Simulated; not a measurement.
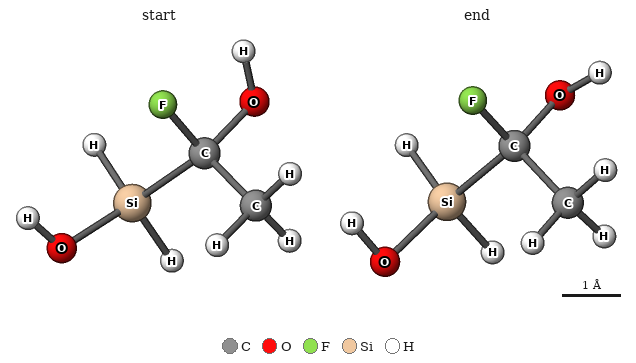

The structure of C₂H₇FO₂Si before (left) and after (right) a relaxation, at one scale.

The picture is a ball-and-stick view, seen at a tilt.

The run prepares the start of a later molecular dynamics calculation, from a guessed geometry.

These are results of RKS PBE-D4/STO-3G, not measurements. (no spin polarisation; force threshold 0.02 eV/Å; at most 40 steps)

What changed between the two?

Answer. After 12 geometry steps the energy has fallen by 103.6 kJ/mol. The largest force component goes from 4 to 0.02 eV/Å. The largest move after the best rigid fit is that of an H atom, 0.76 Å. By element the largest moves are H 0.76 Å, O 0.31 Å, F 0.20 Å, C 0.20 Å, Si 0.06 Å. Near-neighbour distances that change, for instance: H–O 0.958 → 1.035 Å, C–O 1.403 → 1.478 Å, C–H 1.175 → 1.107 Å, C–C 1.523 → 1.590 Å. Among the angles between lasting bonds that change: Si–O–H 118.6° → 102.3°, O–C–Si 115.2° → 104.4°, O–C–F 101.9° → 109.6°. Among other motions, groups turn about C–O by about 60°.

Limits of the set-up: STO-3G is a minimal basis, so the numbers are rough.

Timing: the PBE-D4/STO-3G relaxation behind this (13 atoms in its input) took 29 s of wall time on one thread of Arm Neoverse V2. Command: `dft run input.yaml --threads 1 --pin off --max-ram 2048MiB --backend cpu --events-out ev --progress --plain --runs-dir out`. The host was shared with other jobs. The program was a development build.
